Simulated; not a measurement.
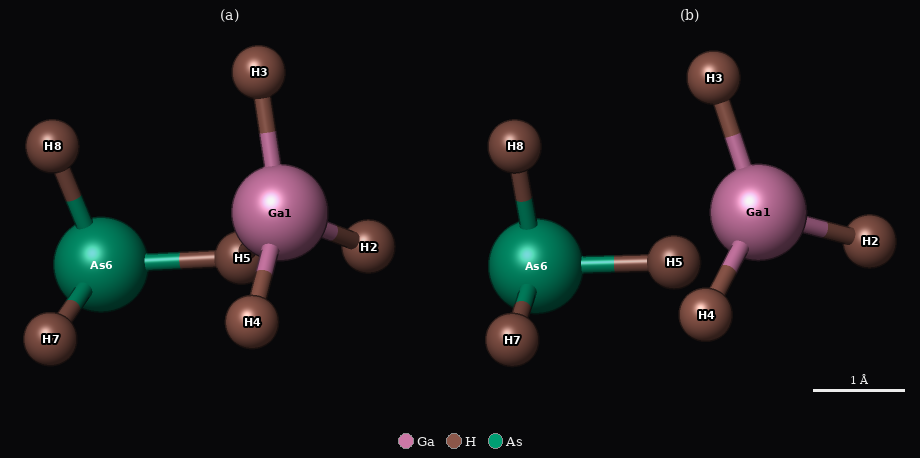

The structure of GaAsH$_{6}$ (started from a transition state, displaced along its imaginary mode) before (left) and after (right) a relaxation, at one scale.

A ball-and-stick model, seen at a tilt.

The calculation used an electronic-structure code, RKS PBE0-D4/def2-TZVP. Settings: force threshold 0.005 eV/Å; at most 200 steps.

Question: Summarise the run.

Answer: H2 moves most after the best rigid fit: 0.53 Å. By element the largest moves are H 0.53 Å, As 0.29 Å, Ga 0.21 Å. Some distances before and after: Ga1–As6 2.952 → 3.364 Å, Ga1–H5 1.855 → 2.262 Å, H5–As6 1.594 → 1.538 Å, As6–H7 1.530 → 1.519 Å. Among the angles between lasting bonds that change: H3–Ga1–H4 132.4° → 120.4°, H5–As6–H8 101.6° → 93.1°, H5–As6–H7 101.1° → 93.0°. Over 6 accepted moves (8 points after the start) the energy falls by 0.427 eV. The largest force component goes from 0.66 to 0.0043 eV/Å. The line search rejected the trial steps at points 3, 7 of the run, counted from 0.

The PBE0-D4/def2-TZVP run behind this (8 atoms in its input) needed 16 s of wall time on 4 threads (processor not recorded). The program was a development build.
